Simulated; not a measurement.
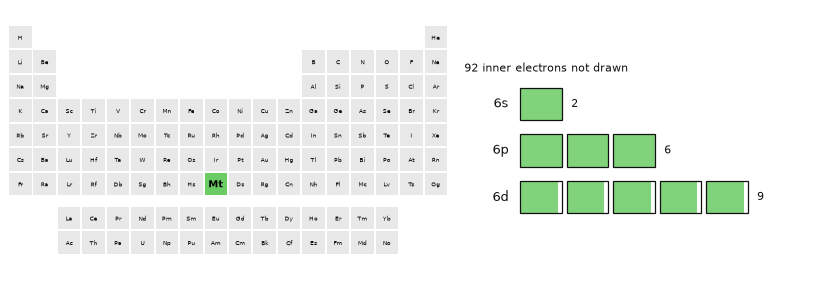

**Figure 1.** Left, the place of meitnerium in the periodic table; right, the outer shells as the input fills them: a box for each of the 2l + 1 orbitals, shaded by the share of the shell that is filled, with the electron count at the right.

Run report: Mt, atomic calculation

System: atomic meitnerium (Mt) in the configuration [Rn] 5f14 6d9.
Method: scalar-relativistic Kohn-Sham, r2SCAN, spin-unpolarised, spherical densities, finite nucleus (the in-house radial solver).

### The input
```
Z 109
configuration [Rn] 5f14 6d9
relativity scalar-relativistic
functional r2scan,r2scan
spin unpolarised
nucleus finite rms 6.0196 fm
c 137.035999084
```

Energies in input and log are in hartree, lengths in bohr (the nuclear radius in fm).

### The program's output
```
1s      1   2.0000       -6565.16411129
2s      1   2.0000       -1320.05055361
2p      1   6.0000       -1010.87276873
3s      1   2.0000        -351.51423434
3p      1   6.0000        -268.48521396
3d      1  10.0000        -214.92210182
4s      1   2.0000         -98.91163961
4p      1   6.0000         -71.96048042
4d      1  10.0000         -51.47043362
4f      1  14.0000         -32.03728161
5s      1   2.0000         -24.72221732
5p      1   6.0000         -15.90309302
5d      1  10.0000          -8.53874352
5f      1  14.0000          -1.75792497
6s      1   2.0000          -4.06946724
6p      1   6.0000          -1.80931668
6d      1   9.0000          -0.15817052
Etot -43594.68434215752
Ekin 56390.74189698664
Encl -115025.80869629217
Eh 15687.851264808902
Exc -647.4688076608948
err 6.0014452167198894e-06
it 12
```

### Orbitals

```csv
orbital,occupation,energy (eV),⟨r⟩ (bohr),outer maximum (bohr)
1s,2,−178647.2,0.01033,0.00567
2s,2,−35920.4,0.04334,0.0362
2p,6,−27507.2,0.04306,0.0330
3s,2,−9565.2,0.1128,0.104
3p,6,−7305.9,0.1216,0.112
3d,10,−5848.3,0.1120,0.0926
4s,2,−2691.5,0.2409,0.231
4p,6,−1958.1,0.2679,0.256
4d,10,−1400.6,0.2768,0.259
4f,14,−871.779,0.2640,0.219
5s,2,−672.726,0.4802,0.464
5p,6,−432.745,0.5516,0.527
5d,10,−232.351,0.6252,0.581
6s,2,−110.736,1.005,0.934
6p,6,−49.234,1.269,1.14
5f,14,−47.836,0.7759,0.653
6d,9,−4.304,2.071,1.55
```

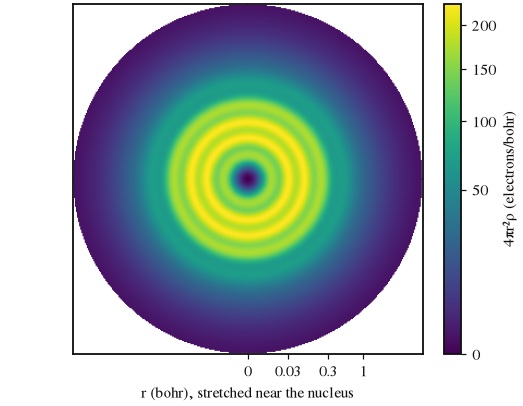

**Figure 2.** The radial density 4πr²ρ as a disc about the nucleus, with the radius drawn as r to the power 0.3. There are 5 maxima, at r = 0.00569, 0.0326, 0.0944, 0.222 and 0.515 bohr, parted by minima at 0.0129, 0.0579, 0.161 and 0.425 bohr, inside which lie 1.8, 10.6, 30.3 and 62.6 electrons. The outermost maximum rises little above the minimum before it. The configuration has 6 principal shells, so not every shell has a maximum of its own.

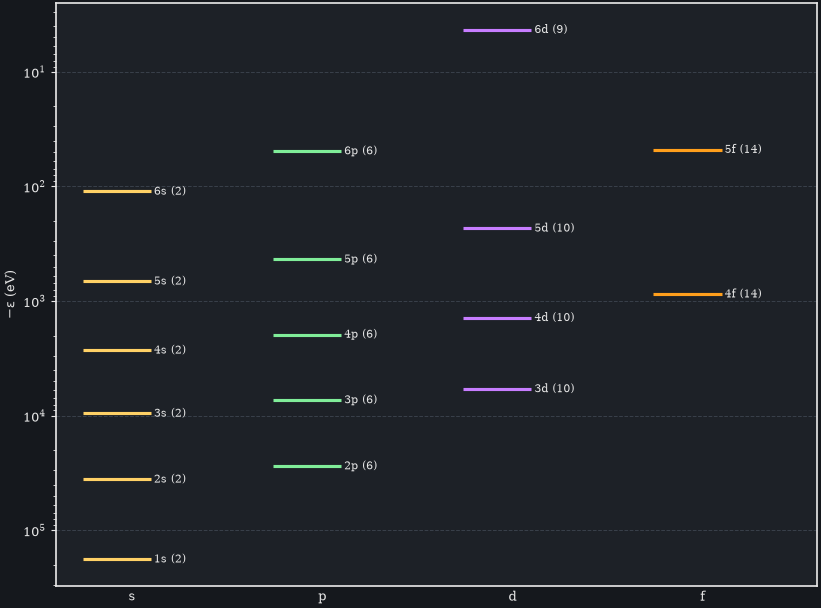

**Figure 3.** All occupied levels, on a logarithmic scale of binding energy, are drawn (occupations in brackets). The highest occupied level is 6d at −4.30 eV. The highest 3 occupied levels, from the top down, are 6d (−4.30 eV), 5f (−47.8 eV), 6p (−49.2 eV).

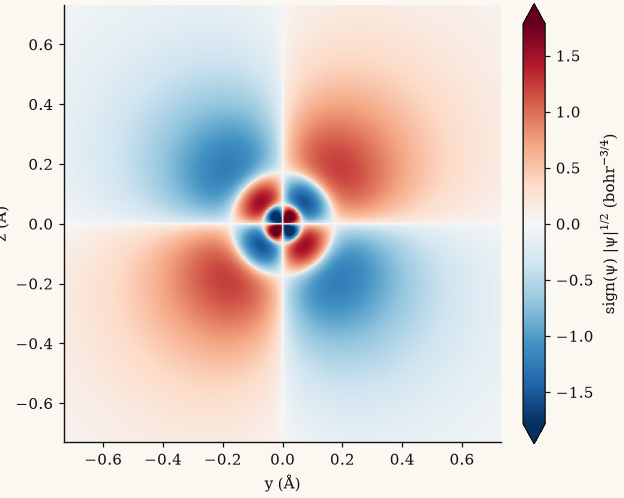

**Figure 4.** One occupied orbital is shown. In the yz plane through the nucleus, the colour gives the signed square root of ψ. (1 bohr = 0.529 Å.) The radial function comes from the spherical calculation and is multiplied by a real spherical harmonic; the overall sign is chosen so that the largest lobe of P(r) is positive; at the scalar-relativistic level it is the large component. It is 5d(yz). It has the nodal planes xy and xz and 2 radial nodes, at r = 0.124 and 0.327 bohr. The outermost maximum of P² lies at 0.581 bohr, ⟨r⟩ = 0.625 bohr, 90 % of the charge lies within 0.902 bohr, and the eigenvalue is −232.4 eV, with 10 electrons in the shell.

### Results in brief

- outcome: converged
- total energy: −43594.6843 hartree
- kinetic energy: 56390.7419 hartree
- electron–nucleus energy: −115025.8087 hartree
- Hartree energy: 15687.8513 hartree
- exchange–correlation energy: −647.468808 hartree
- radius at density 0.001 e/bohr³: 4.48 bohr
- SCF iterations: 12
- hardware: 1 CPU thread, shared host

The run behind this took 0.19 s on one thread (processor not recorded).
